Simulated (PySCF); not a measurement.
**CH7GeN (SMILES [CH3][GeH2][NH2]): density, localisation and related maps**

Input file:

```
# [CH3][GeH2][NH2]
from pyscf import gto, dft

molecule = gto.Mole()
molecule.atom = '''
C     -1.000124    -0.453677    -0.440956
Ge    -0.690265     1.020491     0.797948
N     -2.013623     2.293381     0.461722
H     -0.866449    -0.117588    -1.475574
H     -0.299413    -1.274811    -0.253139
H     -2.023912    -0.824603    -0.323886
H      0.753889     1.557810     0.628184
H     -0.889266     0.594593     2.262995
H     -2.022575     3.040559     1.152257
H     -1.912075     2.734084    -0.449960
'''
molecule.spin = 0
molecule.verbose = 3
molecule.max_memory = 3720
molecule.basis = 'def2-tzvpd'
molecule.build()

mf = dft.RKS(molecule, xc='pbe0')
mf = mf.density_fit(auxbasis='def2-universal-jkfit')
mf.grids.level = 3
mf.conv_tol = 1e-09
mf.max_cycle = 100
mf.kernel()
if not mf.converged:
    mf = mf.newton().run(mf.mo_coeff, mf.mo_occ)

e_final = mf.e_tot
print('E(%s) = %.9f' % ('PBE0', e_final))
grad = mf.nuc_grad_method().kernel()
mf.analyze()
```

Run with:

```sh
OMP_NUM_THREADS=2 python input.py
```

Geometry: PBE0-D3(BJ)/pcseg-1.

Theory: PySCF 2.14.0, Gaussian-basis quantum chemistry of an isolated molecule with PySCF, energy and nuclear gradient, functional PBE0.

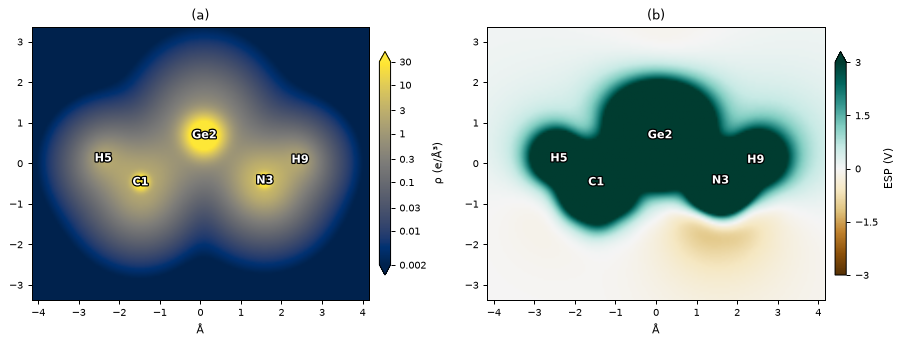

Figure 1. (a) electron density; (b) molecular electrostatic potential on the plane of atoms C1, Ge2 and N3.

What do the fields say about this system?

The section cuts through C, Ge, N and H sites.
Ge–N (1.87 Å): ρ is about 0.93 e/Å³ halfway.
C–Ge (1.95 Å): the density is about 0.88 e/Å³ at the midpoint.
N–H (1.02 Å): ρ at the midpoint is about 2.8 e/Å³.
C–H (1.10 Å): ρ at the midpoint is about 1.9 e/Å³.
In this plane, outside the dense part of the molecule, the potential is most negative (−1.1 V) near N3.

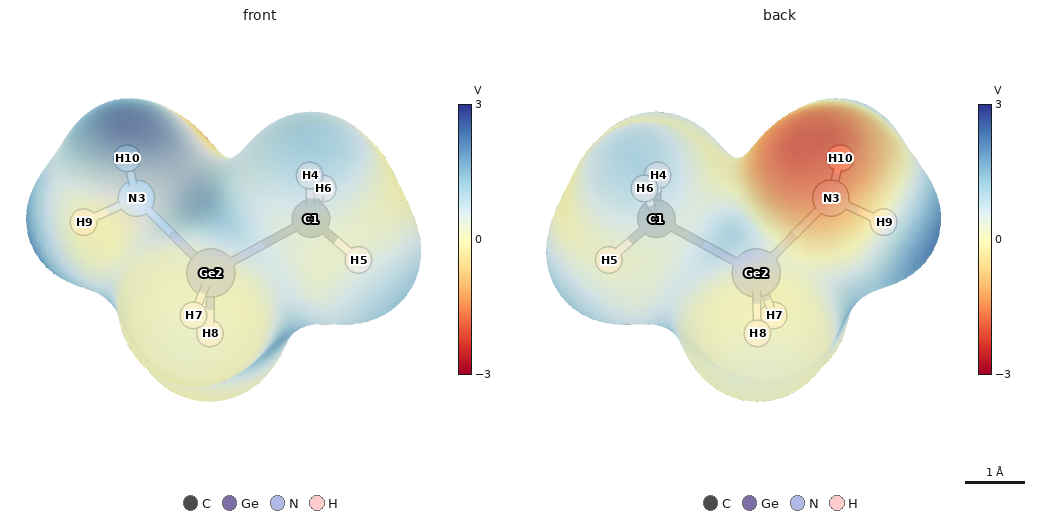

Figure 2. The electrostatic potential painted on the density surface at 0.004 e/bohr³, seen from the front and from behind; red is negative and blue positive.

Which sites attract a positive test charge, and which a negative one?

A positive charge is drawn to the negative regions and a negative charge to the positive ones. The most negative region (about −2.0 V, or −46 kcal/mol for a unit charge) lies over N3, the most positive (about +2.2 V, or +51 kcal/mol for a unit charge) over H9 and H10. N3 is a likely acceptor of a hydrogen bond.

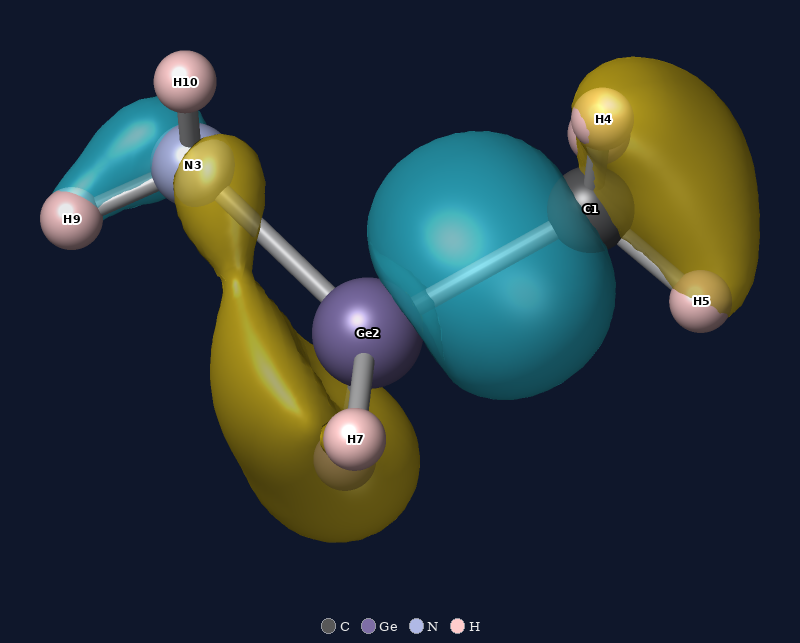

Figure 3. The HOMO−1 at ±0.15 Å⁻³ᐟ² (yellow and cyan are the two phases), seen across its widest extent.

Where does this orbital lie, and at what energy?

It lies mainly on C1 (about 40 %), Ge2 (about 30 %) and H8 (about 10 %). Its energy is −8.87 eV.

The PySCF run behind this (10 atoms in its input) took 26 s of wall time on 2 threads of Arm Neoverse V1. The host was shared with other jobs, which can slow a run.
